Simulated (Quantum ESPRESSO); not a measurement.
# Carriers in RbLiH2 (invented, alpha-NaFeO2 type), part 4 of 6

How do electrons and holes move in RbLiH2 (invented, alpha-NaFeO2 type)? Find the band edges, their curvature and the transport coefficients against doping.

Quantum ESPRESSO 7.5; DFT PBEsol, scalar-relativistic, plane waves, PseudoDojo norm-conserving pseudopotentials.

So far, gap on the ground-state mesh (eV): step 2 (a first look on a coarse mesh) 2.46; step 3 (relaxation) 2.50. The relaxed cell has a = 3.502, c = 18.103 Å (conventional setting).

## Step 5: Bands over the whole zone

A mesh of 12×12×12 points at fixed density shows where the extrema lie and feeds the interpolation.

nscf.in reads:

```
&control
  verbosity = 'high'
   calculation = 'nscf'
   prefix = 'x'
   outdir = './tmp'
   pseudo_dir = './pseudo'
/
&system
  nbnd = 17
   ibrav = 0
   nat = 4
   ntyp = 3
   ecutwfc = 74.0
   occupations = 'fixed'
/
&electrons
  diago_full_acc = .true.
  diago_thr_init = 1.0d-9
   conv_thr = 1.0d-12
   mixing_beta = 0.7
   electron_maxstep = 100
/
ATOMIC_SPECIES
 Li      6.9400  Li.upf
 Rb     85.4678  Rb.upf
 H       1.0080  H.upf
CELL_PARAMETERS angstrom
     1.751177197    1.011042626    6.034478930
    -1.751177197    1.011042626    6.034478930
     0.000000000   -2.022085253    6.034478930
ATOMIC_POSITIONS crystal
 Li     0.000000000   0.000000000   0.000000000
 Rb     0.500000000   0.500000000   0.500000000
 H      0.272201237   0.272201237   0.272201237
 H      0.727798763   0.727798763   0.727798763
K_POINTS automatic
 12 12 12 0 0 0
```

Launch:

```sh
OMP_NUM_THREADS=1 mpirun -n 4 pw.x -nk 4 -in nscf.in > nscf.out
```

The log of the run:

```text
[banner, memory and clock lines left out]
Program PWSCF v.7.5

     Atomic positions and unit cell read from directory:
     ./tmp/x.save/

     Message from routine setup:
     using ibrav=0 with symmetry is DISCOURAGED, use correct ibrav instead

     G-vector sticks info

     bravais-lattice index     =            0
     lattice parameter (alat)  =      12.0267  a.u.
     unit-cell volume          =     432.6007 (a.u.)^3
     number of atoms/cell      =            4
     number of atomic types    =            3
     number of electrons       =        14.00
     number of Kohn-Sham states=           17
     kinetic-energy cutoff     =      74.0000  Ry
     charge density cutoff     =     296.0000  Ry
     Exchange-correlation= PBESOL
                           (   1   4  10   8   0   0   0)

     celldm(1)=  12.026702  celldm(2)=   0.000000  celldm(3)=   0.000000
     celldm(4)=   0.000000  celldm(5)=   0.000000  celldm(6)=   0.000000

     crystal axes: (cart. coord. in units of alat)
               a(1) = (   0.275158   0.158863   0.948183 )
               a(2) = (  -0.275158   0.158863   0.948183 )
               a(3) = (   0.000000  -0.317725   0.948183 )

     reciprocal axes: (cart. coord. in units 2 pi/alat)
               b(1) = (  1.817137  1.049124  0.351550 )
               b(2) = ( -1.817137  1.049124  0.351550 )
               b(3) = (  0.000000 -2.098249  0.351550 )

     PseudoPot. # 1 for Li read from file:
     ./pseudo/Li.upf
     Pseudo is Norm-conserving, Zval =  3.0
     Using radial grid of 1944 points,  4 beta functions with:
                l(1) =   0
                l(2) =   0
                l(3) =   1
                l(4) =   1

     PseudoPot. # 2 for Rb read from file:
     ./pseudo/Rb.upf
     Pseudo is Norm-conserving + core correction, Zval =  9.0
     Using radial grid of 2280 points,  6 beta functions with:
                l(1) =   0
                l(2) =   0
                l(3) =   1
                l(4) =   1
                l(5) =   2
                l(6) =   2

     PseudoPot. # 3 for H  read from file:
     ./pseudo/H.upf
     Pseudo is Norm-conserving, Zval =  1.0
     Using radial grid of 1180 points,  3 beta functions with:
                l(1) =   0
                l(2) =   0
                l(3) =   1

     atomic species   valence    mass     pseudopotential
     Li                3.00     6.94000     Li( 1.00)
     Rb                9.00    85.46780     Rb( 1.00)
     H                 1.00     1.00800     H ( 1.00)

     12 Sym. Ops., with inversion, found

   Cartesian axes

     site n.     atom                  positions (alat units)
         1        Li     tau(   1) = (   0.0000000   0.0000000   0.0000000  )
         2        Rb     tau(   2) = (   0.0000000  -0.0000000   1.4222742  )
         3        H      tau(   3) = (  -0.0000000  -0.0000000   0.7742896  )
         4        H      tau(   4) = (   0.0000000  -0.0000000   2.0702588  )

   Crystallographic axes

     site n.     atom                  positions (cryst. coord.)
         1        Li     tau(   1) = (  0.0000000  0.0000000  0.0000000  )
         2        Rb     tau(   2) = (  0.5000000  0.5000000  0.5000000  )
         3        H      tau(   3) = (  0.2722012  0.2722012  0.2722012  )
         4        H      tau(   4) = (  0.7277988  0.7277988  0.7277988  )

     number of k points=   189
                       cart. coord. in units 2pi/alat
        k(    1) = (   0.0000000   0.0000000   0.0000000), wk =   0.0011574
        k(    2) = (   0.0000000  -0.1748541   0.0292958), wk =   0.0069444
        k(    3) = (   0.0000000  -0.3497081   0.0585916), wk =   0.0069444
        k(    4) = (   0.0000000  -0.5245622   0.0878874), wk =   0.0069444
        k(    5) = (   0.0000000  -0.6994163   0.1171832), wk =   0.0069444
        k(    6) = (   0.0000000  -0.8742703   0.1464790), wk =   0.0069444
        [...]

                       cryst. coord.
        k(    1) = (   0.0000000   0.0000000   0.0000000), wk =   0.0011574
        k(    2) = (  -0.0000000  -0.0000000   0.0833333), wk =   0.0069444
        k(    3) = (  -0.0000000  -0.0000000   0.1666667), wk =   0.0069444
        k(    4) = (  -0.0000000  -0.0000000   0.2500000), wk =   0.0069444
        k(    5) = (  -0.0000000  -0.0000000   0.3333333), wk =   0.0069444
        k(    6) = (  -0.0000000  -0.0000000   0.4166667), wk =   0.0069444
        [...]

     Dense  grid:    37167 G-vectors     FFT dimensions: (  72,  72,  72)

     Dynamical RAM for                 wfc:       1.21 MB

     Dynamical RAM for     wfc (w. buffer):       1.21 MB

     Dynamical RAM for           str. fact:       1.70 MB

     Dynamical RAM for           local pot:       0.00 MB

     Dynamical RAM for          nlocal pot:       2.55 MB

     Dynamical RAM for                qrad:       4.14 MB

     Dynamical RAM for          rho,v,vnew:      10.24 MB

     Dynamical RAM for           G-vectors:       2.41 MB

     Dynamical RAM for          h,s,v(r/c):       0.05 MB

     Dynamical RAM for          <psi|beta>:       0.01 MB

     Dynamical RAM for                 psi:       2.41 MB

     Dynamical RAM for                hpsi:       2.41 MB

     Dynamical RAM for      wfcinit/wfcrot:       2.42 MB

     The potential is recalculated from file :
     ./tmp/x.save/charge-density

     Starting wfcs are    9 randomized atomic wfcs +    8 random wfcs

     Band Structure Calculation
     Davidson diagonalization with overlap

     Computing kpt #:     1  of    48 on this pool

     Computing kpt #:     2  of    48 on this pool

     Computing kpt #:     3  of    48 on this pool

     Computing kpt #:     4  of    48 on this pool

     Computing kpt #:     5  of    48 on this pool

     Computing kpt #:     6  of    48 on this pool

     Computing kpt #:     7  of    48 on this pool

     Computing kpt #:     8  of    48 on this pool

     Computing kpt #:     9  of    48 on this pool

     Computing kpt #:    10  of    48 on this pool

     Computing kpt #:    11  of    48 on this pool

     Computing kpt #:    12  of    48 on this pool

     Computing kpt #:    13  of    48 on this pool

     Computing kpt #:    14  of    48 on this pool

     Computing kpt #:    15  of    48 on this pool

     Computing kpt #:    16  of    48 on this pool

[...]
Computing kpt #:    41  of    48 on this pool

     Computing kpt #:    42  of    48 on this pool

     Computing kpt #:    43  of    48 on this pool

     Computing kpt #:    44  of    48 on this pool

     Computing kpt #:    45  of    48 on this pool

     Computing kpt #:    46  of    48 on this pool

     Computing kpt #:    47  of    48 on this pool

     Computing kpt #:    48  of    48 on this pool

     ethr =  1.00E-09,  avg # of iterations = 31.8

     End of band structure calculation

          k = 0.0000 0.0000 0.0000 (  4651 PWs)   bands (ev):

   -41.6846 -24.0934  -8.2145  -7.4493  -7.4493  -0.7496   2.2264   5.1894
     9.6453   9.6453  11.7022  11.7777  12.5978  12.5978  12.8557  14.1346
    14.1346

          k = 0.0000-0.1749 0.0293 (  4631 PWs)   bands (ev):

   -41.6844 -24.0780  -8.1882  -7.5837  -7.4754  -0.6345   2.2173   5.4169
     9.1087   9.8472  11.6086  11.9039  12.0342  12.1953  12.7119  14.1358
    14.3518

          k = 0.0000-0.3497 0.0586 (  4631 PWs)   bands (ev):

   -41.6839 -24.0356  -8.1152  -7.9299  -7.5455  -0.3221   2.2011   5.9885
     8.2537  10.4342  10.4931  11.4120  11.4946  11.7574  12.7697  13.9141
    14.5019

          k = 0.0000-0.5246 0.0879 (  4648 PWs)   bands (ev):

   -41.6833 -23.9766  -8.3632  -8.0123  -7.6389   0.1114   2.2086   6.3958
     7.7899   9.3147  10.4232  10.8014  11.4213  11.5515  13.0902  13.9482
    14.4178

     [... levels at further points cut ...]
          k = 0.0000 0.0000-0.5273 (  4604 PWs)   bands (ev):

   -41.6845 -24.0934  -8.2402  -7.4494  -7.4494   0.2051   0.7192   6.2675
     9.6026   9.6026  10.6189  11.2008  12.6440  12.6440  12.8526  14.9678
    14.9678

     highest occupied, lowest unoccupied level (ev):     2.6963    5.1728

     XML data file, pseudopotentials, collected wavefunctions
```

Wall time 2.2 min (4 MPI ranks of Arm Neoverse V1, shared host); peak memory 0.11 GiB.

Numbers from this step:

* gap on the band mesh: 2.477 eV

## Step 6: Bands along a path

The levels are followed along a path through the zone.

A path through the symmetry points, for the eye.

bands.in, as its differences from nscf.in of step 5:

```diff
@@ -2,3 +2,3 @@
   verbosity = 'high'
-   calculation = 'nscf'
+   calculation = 'bands'
    prefix = 'x'
@@ -35,3 +35,12 @@
  H      0.727798763   0.727798763   0.727798763
-K_POINTS automatic
- 12 12 12 0 0 0
+K_POINTS crystal
+ 59
+   0.000000000  0.000000000  0.000000000 1
+   0.062500000  0.062500000  0.062500000 1
+   0.125000000  0.125000000  0.125000000 1
+   0.187500000  0.187500000  0.187500000 1
+   0.250000000  0.250000000  0.250000000 1
+   0.312500000  0.312500000  0.312500000 1
+   0.375000000  0.375000000  0.375000000 1
+   0.437500000  0.437500000  0.437500000 1
+      [... 51 more points cut here ...]
```

Launch:

```sh
OMP_NUM_THREADS=1 mpirun -n 4 pw.x -nk 4 -in bands.in > bands.out
```

The log of the run:

```text
[banner, memory and clock lines left out]
Program PWSCF v.7.5

     Atomic positions and unit cell read from directory:
     ./tmp/x.save/

     Message from routine setup:
     using ibrav=0 with symmetry is DISCOURAGED, use correct ibrav instead

     G-vector sticks info

     bravais-lattice index     =            0
     lattice parameter (alat)  =      12.0267  a.u.
     unit-cell volume          =     432.6007 (a.u.)^3
     number of atoms/cell      =            4
     number of atomic types    =            3
     number of electrons       =        14.00
     number of Kohn-Sham states=           17
     kinetic-energy cutoff     =      74.0000  Ry
     charge density cutoff     =     296.0000  Ry
     Exchange-correlation= PBESOL
                           (   1   4  10   8   0   0   0)

     celldm(1)=  12.026702  celldm(2)=   0.000000  celldm(3)=   0.000000
     celldm(4)=   0.000000  celldm(5)=   0.000000  celldm(6)=   0.000000

     crystal axes: (cart. coord. in units of alat)
               a(1) = (   0.275158   0.158863   0.948183 )
               a(2) = (  -0.275158   0.158863   0.948183 )
               a(3) = (   0.000000  -0.317725   0.948183 )

     reciprocal axes: (cart. coord. in units 2 pi/alat)
               b(1) = (  1.817137  1.049124  0.351550 )
               b(2) = ( -1.817137  1.049124  0.351550 )
               b(3) = (  0.000000 -2.098249  0.351550 )

     PseudoPot. # 1 for Li read from file:
     ./pseudo/Li.upf
     Pseudo is Norm-conserving, Zval =  3.0
     Using radial grid of 1944 points,  4 beta functions with:
                l(1) =   0
                l(2) =   0
                l(3) =   1
                l(4) =   1

     PseudoPot. # 2 for Rb read from file:
     ./pseudo/Rb.upf
     Pseudo is Norm-conserving + core correction, Zval =  9.0
     Using radial grid of 2280 points,  6 beta functions with:
                l(1) =   0
                l(2) =   0
                l(3) =   1
                l(4) =   1
                l(5) =   2
                l(6) =   2

     PseudoPot. # 3 for H  read from file:
     ./pseudo/H.upf
     Pseudo is Norm-conserving, Zval =  1.0
     Using radial grid of 1180 points,  3 beta functions with:
                l(1) =   0
                l(2) =   0
                l(3) =   1

     atomic species   valence    mass     pseudopotential
     Li                3.00     6.94000     Li( 1.00)
     Rb                9.00    85.46780     Rb( 1.00)
     H                 1.00     1.00800     H ( 1.00)

     12 Sym. Ops., with inversion, found

   Cartesian axes

     site n.     atom                  positions (alat units)
         1        Li     tau(   1) = (   0.0000000   0.0000000   0.0000000  )
         2        Rb     tau(   2) = (   0.0000000  -0.0000000   1.4222742  )
         3        H      tau(   3) = (  -0.0000000  -0.0000000   0.7742896  )
         4        H      tau(   4) = (   0.0000000  -0.0000000   2.0702588  )

   Crystallographic axes

     site n.     atom                  positions (cryst. coord.)
         1        Li     tau(   1) = (  0.0000000  0.0000000  0.0000000  )
         2        Rb     tau(   2) = (  0.5000000  0.5000000  0.5000000  )
         3        H      tau(   3) = (  0.2722012  0.2722012  0.2722012  )
         4        H      tau(   4) = (  0.7277988  0.7277988  0.7277988  )

     number of k points=    59
                       cart. coord. in units 2pi/alat
        k(    1) = (   0.0000000   0.0000000   0.0000000), wk =   0.0338983
        k(    2) = (   0.0000000   0.0000000   0.0659156), wk =   0.0338983
        k(    3) = (   0.0000000   0.0000000   0.1318311), wk =   0.0338983
        k(    4) = (   0.0000000   0.0000000   0.1977467), wk =   0.0338983
        k(    5) = (   0.0000000   0.0000000   0.2636622), wk =   0.0338983
        k(    6) = (  -0.0000000  -0.0000000   0.3295778), wk =   0.0338983
        [...]

                       cryst. coord.
        k(    1) = (   0.0000000   0.0000000   0.0000000), wk =   0.0338983
        k(    2) = (   0.0625000   0.0625000   0.0625000), wk =   0.0338983
        k(    3) = (   0.1250000   0.1250000   0.1250000), wk =   0.0338983
        k(    4) = (   0.1875000   0.1875000   0.1875000), wk =   0.0338983
        k(    5) = (   0.2500000   0.2500000   0.2500000), wk =   0.0338983
        k(    6) = (   0.3125000   0.3125000   0.3125000), wk =   0.0338983
        [...]

     Dense  grid:    37167 G-vectors     FFT dimensions: (  72,  72,  72)

     Dynamical RAM for                 wfc:       1.21 MB

     Dynamical RAM for     wfc (w. buffer):       1.21 MB

     Dynamical RAM for           str. fact:       1.70 MB

     Dynamical RAM for           local pot:       0.00 MB

     Dynamical RAM for          nlocal pot:       2.55 MB

     Dynamical RAM for                qrad:       4.14 MB

     Dynamical RAM for          rho,v,vnew:      10.24 MB

     Dynamical RAM for           G-vectors:       2.41 MB

     Dynamical RAM for          h,s,v(r/c):       0.05 MB

     Dynamical RAM for          <psi|beta>:       0.01 MB

     Dynamical RAM for                 psi:       2.41 MB

     Dynamical RAM for                hpsi:       2.41 MB

     Dynamical RAM for      wfcinit/wfcrot:       2.42 MB

     The potential is recalculated from file :
     ./tmp/x.save/charge-density

     Starting wfcs are    9 randomized atomic wfcs +    8 random wfcs

     Band Structure Calculation
     Davidson diagonalization with overlap

     Computing kpt #:     1  of    15 on this pool

     Computing kpt #:     2  of    15 on this pool

     Computing kpt #:     3  of    15 on this pool

     Computing kpt #:     4  of    15 on this pool

     Computing kpt #:     5  of    15 on this pool

     Computing kpt #:     6  of    15 on this pool

     Computing kpt #:     7  of    15 on this pool

     Computing kpt #:     8  of    15 on this pool

     Computing kpt #:     9  of    15 on this pool

     Computing kpt #:    10  of    15 on this pool

     Computing kpt #:    11  of    15 on this pool

     Computing kpt #:    12  of    15 on this pool

     Computing kpt #:    13  of    15 on this pool

     Computing kpt #:    14  of    15 on this pool

     Computing kpt #:    15  of    15 on this pool

     ethr =  1.00E-09,  avg # of iterations = 31.4

     End of band structure calculation

          k = 0.0000 0.0000 0.0000 (  4651 PWs)   bands (ev):

   -41.6846 -24.0934  -8.2145  -7.4493  -7.4493  -0.7496   2.2264   5.1894
     9.6453   9.6453  11.7022  11.7777  12.5978  12.5978  12.8557  14.1346
    14.1346

          k = 0.0000 0.0000 0.0659 (  4639 PWs)   bands (ev):

   -41.6846 -24.0934  -8.2155  -7.4493  -7.4493  -0.7293   2.1776   5.2347
     9.6437   9.6437  11.5417  11.9209  12.5975  12.5975  12.7898  14.1624
    14.1624

          k = 0.0000 0.0000 0.1318 (  4636 PWs)   bands (ev):

   -41.6846 -24.0934  -8.2183  -7.4493  -7.4493  -0.6689   2.0408   5.3598
     9.6391   9.6391  11.3472  12.0445  12.5976  12.5976  12.6399  14.2425
    14.2425

          k = 0.0000 0.0000 0.1977 (  4648 PWs)   bands (ev):

   -41.6846 -24.0934  -8.2225  -7.4494  -7.4494  -0.5701   1.8390   5.5390
     9.6321   9.6321  11.1603  12.0206  12.5529  12.6004  12.6004  14.3652
    14.3652

     [... levels at further points cut ...]
          k = 0.0000 0.0000 0.0000 (  4651 PWs)   bands (ev):

   -41.6846 -24.0934  -8.2145  -7.4493  -7.4493  -0.7496   2.2264   5.1894
     9.6453   9.6453  11.7022  11.7777  12.5978  12.5978  12.8557  14.1346
    14.1346

     XML data file, pseudopotentials, collected wavefunctions
```

Wall time 41 s (4 MPI ranks); peak memory 0.1 GiB; 2.7 min of CPU time.

The electronic bands at the labelled points (eV, zero at the Fermi or highest occupied level of the dense run; v1 is the highest filled band, c1 the lowest empty one):

| point | v2 | v1 | c1 | c2 | c3 | c4 |
| --- | --- | --- | --- | --- | --- | --- |
| Γ | -3.45 | -0.47 | 2.49 | 6.95 | 6.95 | 9.01 |
| T | -2.49 | -1.98 | 3.57 | 6.91 | 6.91 | 7.92 |
| H2 | -0.89 | -0.58 | 3.95 | 4.32 | 4.83 | 5.53 |
| jump to H0 | -0.89 | -0.58 | 3.95 | 4.32 | 4.83 | 5.53 |
| L | -1.74 | 0.00 | 2.62 | 3.97 | 5.16 | 7.22 |
| Γ | -3.45 | -0.47 | 2.49 | 6.95 | 6.95 | 9.01 |
| S0 | -0.75 | -0.72 | 3.97 | 4.32 | 4.74 | 5.71 |
| jump to S2 | -0.75 | -0.72 | 3.97 | 4.32 | 4.74 | 5.71 |
| F | -1.04 | -0.90 | 2.48 | 4.85 | 5.43 | 7.25 |
| Γ | -3.45 | -0.47 | 2.49 | 6.95 | 6.95 | 9.01 |

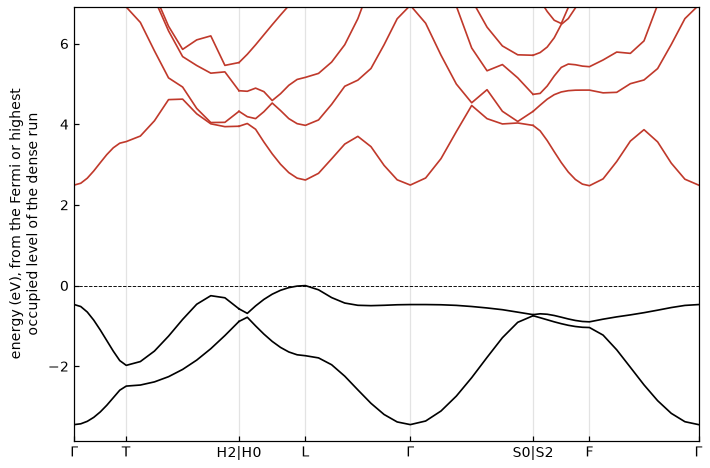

Electronic bands along the path; lines of filled and empty bands in two colours.

On this path the gap is indirect, 2.48 eV, with the valence top at L and the conduction bottom at F. The least direct gap is 2.62 eV.

(Part 4 of 6 ends here.)

[Launcher and loader lines and one remark on files are left out of these logs.]

[Logs are printed without paths, hosts, clocks, repeated set-up lines and the standing remarks that a program may print on its own settings, such as how far it seeks lower states.]

[Hosts, paths, dates, database ids (printed as entryN), source tags and the programs' standing remarks are cut or masked in the printed files.]
